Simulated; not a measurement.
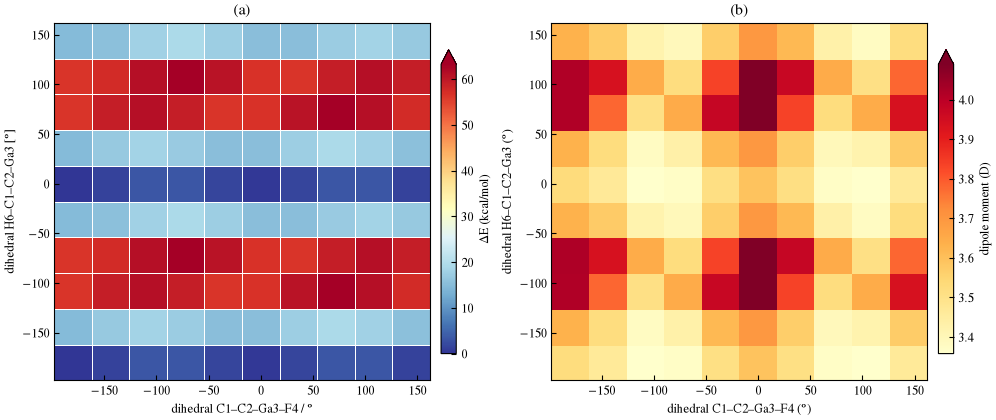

C₂H₃F₂Ga, SMILES C=[CH][Ga]([F])[F]. 
- First axis: dihedral C1–C2–Ga3–F4. Second axis: dihedral H6–C1–C2–Ga3.
- Nothing is relaxed (all other coordinates rigid).
- The scan uses a 10 × 10 grid; 60 points were computed and 40 follow by symmetry.
- Points are written as (first, second).
- All energies are given in kcal/mol relative to the lowest grid point.
- The dihedral twists a double bond; near 90° a spin-restricted reference is unreliable.
- Method: RKS r2SCAN-D4/def2-SVP.

Panel (a) is the energy; panel (b) is the computed dipole moment, in D.

Drawn: one coloured cell a grid point, one colour for all values above the top of the scale.

> How does the dipole moment vary over the map, and what is it at the lowest grid point?

Leaving out the highest fifth of the energies, it runs from 3.36 D at (−108°, −180°) to 4.09 D at (0°, −72°). At the lowest grid point, (−180°, 0°), it is 3.53 D.

The run behind this (8 atoms in its input) took 7.4 min on one thread of AMD EPYC 7R43 (Zen 3). Launch command: `dft run input.yaml --threads 1 --pin off --max-ram 2560MiB --backend cpu --events-out ev --progress --plain --runs-dir out`. The host was shared with other jobs. The program was a development build.
